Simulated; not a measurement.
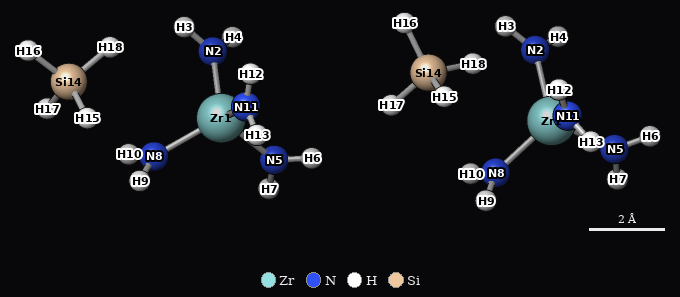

Two geometries of ZrSiN$_{4}$H$_{12}$, drawn at one scale. One is the start of a relaxation, the other its converged end. The picture is a ball-and-stick view, seen from a free direction.

All numbers below come from RKS PBE/def2-SVP. (no spin polarisation; force threshold 0.03 eV/Å; at most 50 steps)

Which of the two is the end point?

Answer. The left one is the relaxed one. The run was meant to prepare an end point of a later path (reaction) calculation, from a guessed geometry; whether the relaxed structure still is that end point isn't judged here. H16 moves most after the best rigid fit: 1.27 Å. By element the largest moves are H 1.27 Å, Si 0.58 Å, N 0.56 Å, Zr 0.27 Å. Some distances before and after: Zr1–H18 2.665 → 3.667 Å, Zr1–N2 2.165 → 2.055 Å, Si14–H18 1.479 → 1.502 Å, Zr1–N8 2.063 → 2.073 Å. Among the angles between lasting bonds that change: Zr1–N2–H4 120.3° → 129.7°, Zr1–N2–H3 131.6° → 122.3°, N2–Zr1–N8 112.6° → 109.0°. After 18 accepted moves (19 points after the start) the energy has fallen by 23.0 kJ/mol. Largest force component: 1.5 eV/Å at the start, 0.027 eV/Å at the end. The line search rejected the trial step at point 12 of the run, counted from 0.

Run time: the PBE/def2-SVP relaxation behind this (18 atoms in its input) took 47 s of wall time on 4 threads of Arm Neoverse V2, with a peak memory of 0.25 GiB. The command was `dft run input.yaml --threads 4 --pin off --max-ram 5120MiB --backend cpu --events-out ev --progress --plain --runs-dir out`. The host was shared with other jobs. The program was a development build.
